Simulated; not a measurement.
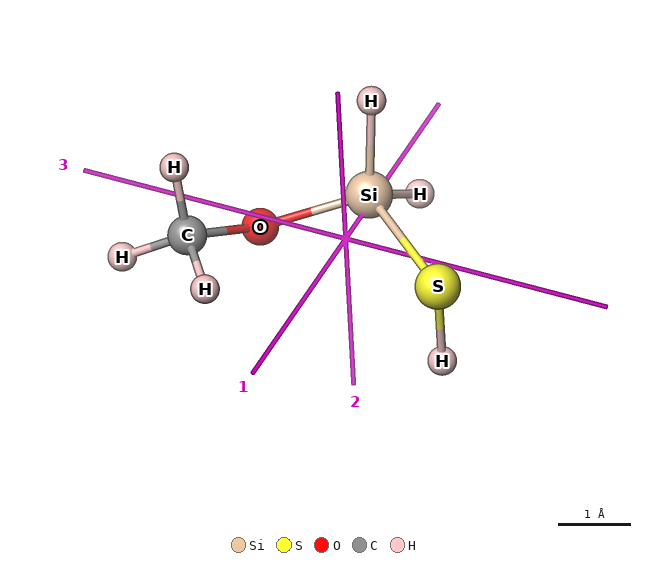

The three principal axes of inertia are drawn and numbered. Atoms fade into the background with distance from the viewer. The geometry was computed by an optimisation with PBE0-D4/def2-TZVP. Masses are those of the most abundant isotopes; constants are for the rigid equilibrium geometry.

### Which line is the a axis (least moment of inertia), which b and which c?

a is line 3, b is line 1, c is line 2; the moments are 60.4, 195, 236 u Å².

### What kind of rotor is it, and what are its rotational constants in GHz?

An asymmetric top (C1): A = 8.36, B = 2.59, C = 2.14 GHz. Ray's parameter κ is −0.86, close to the prolate limit.

A run of the PBE0-D4/def2-TZVP relaxation behind this (10 atoms in its input) took 33 s on 4 threads of Arm Neoverse V1. The host was shared with other jobs. The program was a development build.
